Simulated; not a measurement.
GeNH$_{3}$F$_{3}$: several calculations on one system

Part 1: Relaxation

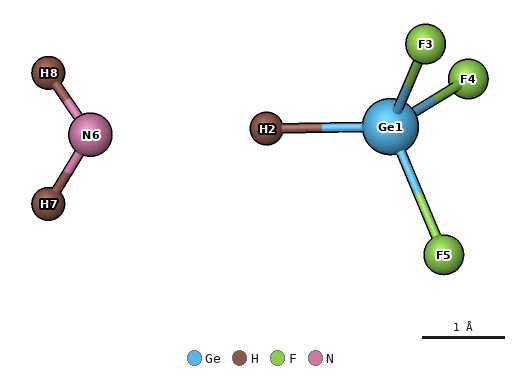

GeNH3F3 (multiplicity 2), before the relaxation. Style: ball-and-stick. Shown at a tilt.

The run was meant to prepare an end point of a later path (reaction) calculation, from a guessed geometry; whether the relaxed structure still is that end point isn't judged here.

Level of theory: UKS PBE-D4/def2-SVP.

Input file:
```yaml
crystal:
  periodic: [false, false, false]
  atoms:
    - { symbol: Ge, position_ang: [0.036555, -0.019801, -0.177793] }
    - { symbol: H, position_ang: [0.146607, -0.08517, 1.363619] }
    - { symbol: F, position_ang: [1.579041, 0.012868, -0.984656] }
    - { symbol: F, position_ang: [-0.811107, 1.389589, -0.751492] }
    - { symbol: F, position_ang: [-0.815832, -1.374368, -0.865967] }
    - { symbol: "N", position_ang: [0.102914, -0.067922, 3.619334] }
    - { symbol: H, position_ang: [-0.555252, -0.607164, 4.227533] }
    - { symbol: H, position_ang: [0.318674, 0.751968, 4.231222] }
magnetization:
  spin_polarized: true
  initial_magnetization: 1
basis:
  gaussian: { orbitals: def2-SVP }
hamiltonian:
  xc: pbe
  dispersion: d4
relax:
  f_tol: 0.03
  max_steps: 50
output:
  orbitals: {}
```

Run as
```bash
dft run input.yaml --threads 4 --pin off --max-ram 5120MiB --backend cpu --events-out ev --progress --plain --runs-dir out
```

What does the optimiser find from here?

The atom that moves furthest after the best rigid fit is N6 (0.093 Å). By element the largest moves are N 0.093 Å, H 0.078 Å, F 0.071 Å, Ge 0.046 Å. The energy falls by 0.18 kcal/mol in 3 accepted moves (4 points after the start). Largest force component: 0.075 eV/Å at the start, 0.013 eV/Å at the end. The line search rejected the trial step at point 1 of the run, counted from 0. Cost: 9 s on 4 threads of Arm Neoverse V1 (shared host), peak memory 0.18 GiB.

Final geometry:

```xyz
8

Ge    0.0286   -0.0171   -0.1329
H     0.1060   -0.0641    1.4123
F     1.5850    0.0077   -0.9142
F    -0.8059    1.3882   -0.7365
F    -0.8099   -1.3767   -0.8278
N     0.0710   -0.0452    3.5352
H    -0.5239   -0.6319    4.1610
H     0.3508    0.7393    4.1645
```

After the run, drawn alike:

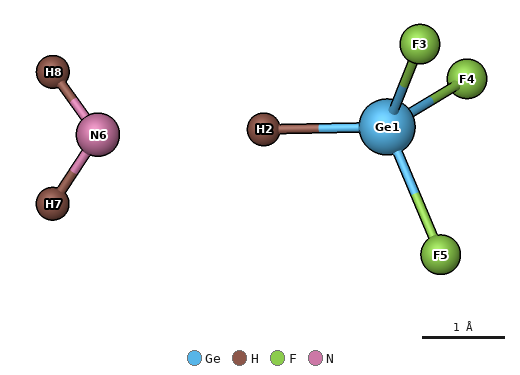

Limits of the set-up: the start holds two separate molecules, 2.3 Å apart at their closest, whose relative position is a soft coordinate.

Part 2: Relaxation

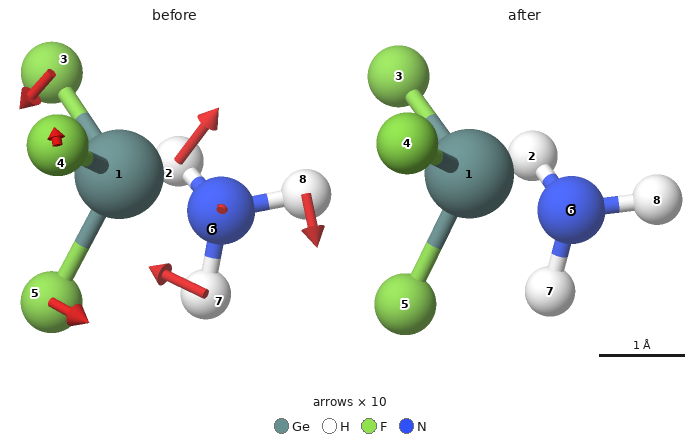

The structure of GeNH₃F₃ (multiplicity 2) before (left) and after (right) a relaxation, at one scale. The red arrows give the displacements, 10 times their true length.

The picture is a ball-and-stick view, seen from a free direction.

The run was meant to prepare an end point of a later path (reaction) calculation, from a guessed geometry; whether the relaxed structure still is that end point isn't judged here.

Method: UKS PBE-D4/def2-SVP. Settings: collinear spin; force threshold 0.03 eV/Å; at most 50 steps.

### Summarise the run.

Over 3 accepted moves (4 points after the start) the energy falls by 0.16 kcal/mol. The largest force component goes from 0.5 to 0.014 eV/Å. The line search rejected the trial step at point 3 of the run, counted from 0. The largest move after the best rigid fit is that of H2, 0.087 Å. Largest moves by element: H 0.087 Å, F 0.067 Å, N 0.010 Å, Ge 0.007 Å. Near-neighbour distances that change, for instance: H2–N6 1.043 → 1.029 Å.

Part 3: Path

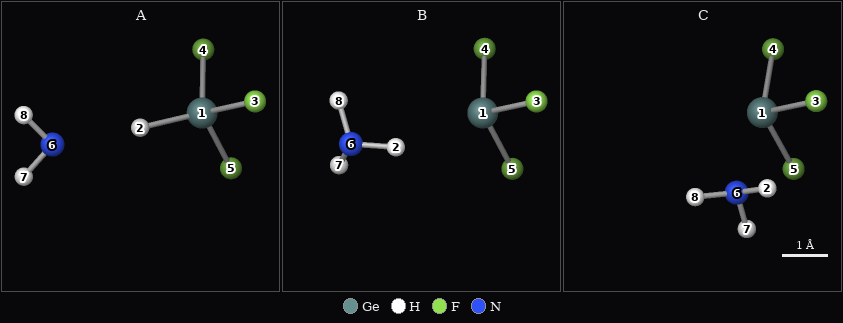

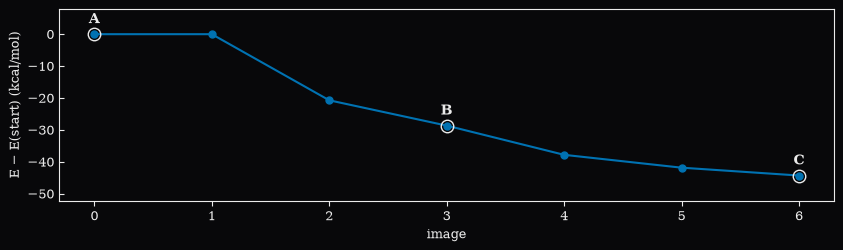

A search for the minimum-energy path of GeNH$_{3}$F$_{3}$ (multiplicity 2) by the nudged elastic band. Images are numbered from 0 (start) to 6 (end). Frames A to C are images 0, 3, 6. A ball-and-stick model, seen at a tilt.

The calculation used UKS PBE-D4/def2-SVP. Settings: 5 movable images; climbing image; force threshold 0.03 eV/Å; iteration limit 60; starting path through a guess of the saddle point.

Read off the barrier and say what moves.

No barrier shows: the energy is highest at the start, and the end lies 44.3 kcal/mol below the start. A hydrogen atom shifts from one atom to another. Breaking: Ge1–H2 (1.55 → 2.73 Å). Forming: H2–N6 (2.12 → 1.03 Å). The band converged in 16 iterations. The largest component of the band force went from 10 to 0.027 eV/Å.

Cost: 2.2 min on 4 threads of Arm Neoverse V1, on a shared host, peak memory 0.24 GiB.
